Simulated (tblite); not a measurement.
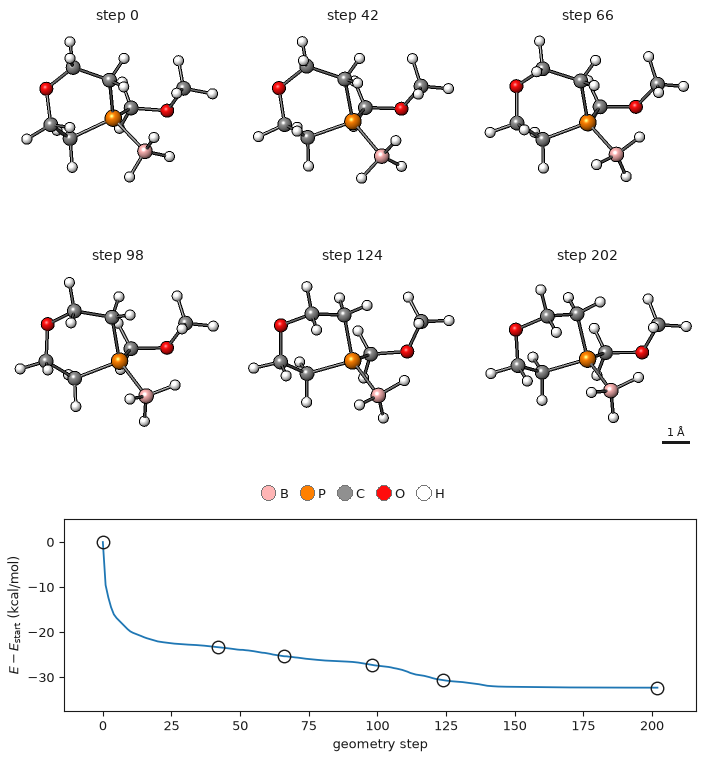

Frames of a relaxation of C$_{6}$H$_{16}$BO$_{2}$P, marked on the history of the run. Style: ball-and-stick. Shown at a tilt.

The calculation used tblite 0.8.0, GFN2-xTB geometry optimisation, gas phase. 

What happens along the run?

The largest move after the best rigid fit is that of an H atom, 1.52 Å. Largest moves by element: H 1.52 Å, C 0.60 Å, B 0.58 Å, O 0.35 Å, P 0.23 Å. Near-neighbour distances that change, for instance: C–P 1.809 → 1.876 Å, C–C 1.482 → 1.532 Å, C–O 1.359 → 1.406 Å, C–H 1.139 → 1.094 Å. Bond angles that change, for instance: C–P–C 112.8° → 98.7°, B–P–C 107.2° → 120.1°, C–P–C 107.2° → 97.0°. Groups turn about B–P by about 55°. Over 202 geometry steps the energy falls by 32.3 kcal/mol. From step 0 to 42: an H atom moves most (0.52 Å), energy −23.3 kcal/mol. From step 42 to 66: an H atom moves most (0.77 Å), energy −2.02 kcal/mol. From step 66 to 98: H atoms move most (0.50 Å), energy −1.91 kcal/mol. From step 98 to 124: H atoms move most (0.67 Å), energy −3.40 kcal/mol. From step 124 to 202: an H atom moves most (0.49 Å), energy −1.66 kcal/mol.

| step | E − E(0), kcal/mol |
| --- | --- |
| 0 | 0.00 |
| 1 | -9.54 |
| 2 | -12.30 |
| 3 | -14.47 |
| 4 | -16.03 |
| 5 | -16.85 |
| 6 | -17.46 |
| 7 | -18.04 |
| 8 | -18.67 |
| 9 | -19.31 |
| 10 | -19.82 |
| 20 | -22.04 |
| 30 | -22.72 |
| 40 | -23.18 |
| 50 | -23.90 |
| 61 | -24.80 |
| 71 | -25.63 |
| 81 | -26.27 |
| 91 | -26.59 |
| 101 | -27.48 |
| 111 | -28.76 |
| 121 | -30.31 |
| 131 | -31.06 |
| 141 | -31.93 |
| 151 | -32.11 |
| 162 | -32.18 |
| 172 | -32.25 |
| 182 | -32.27 |
| 192 | -32.28 |
| 202 | -32.29 |

The GFN2-xTB geometry optimisation behind this (26 atoms in its input) took 1.8 s (wall time) on one thread of Arm Neoverse V2, with a peak memory of 0.18 GiB. The host was shared with other jobs.
